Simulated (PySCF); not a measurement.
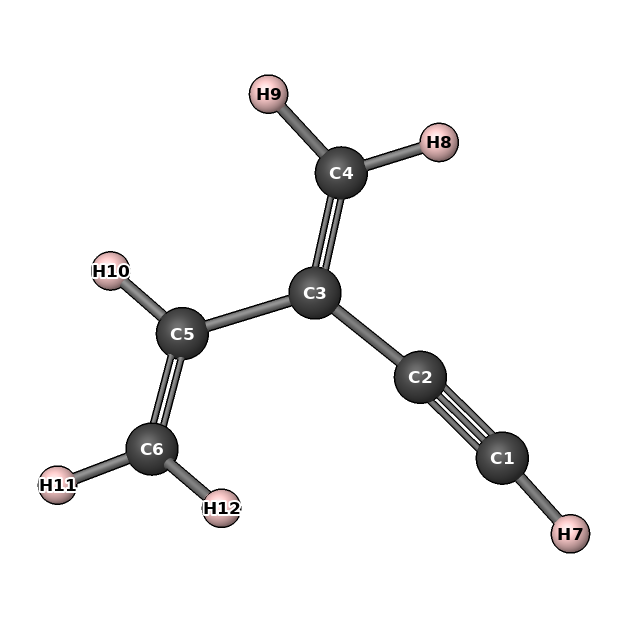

The questions are on isotropic NMR shieldings of the H atoms. Geometry: a frame of a GFN2-xTB molecular-dynamics simulation, not a minimum. Properties computed with GIAO PBE0/pcSseg-1 NMR shielding, non-relativistic, gas phase (PySCF 2.14.0).

List the isotropic NMR shieldings of the H atoms.

| atom | σ (ppm) |
| --- | --- |
| H7 | 28.28 |
| H8 | 25.65 |
| H9 | 25.37 |
| H10 | 24.71 |
| H11 | 25.91 |
| H12 | 24.30 |

Run time: the PBE0/pcSseg-1 NMR shielding run behind this (12 atoms in its input) took 26 s of wall time on one thread (processor not recorded).
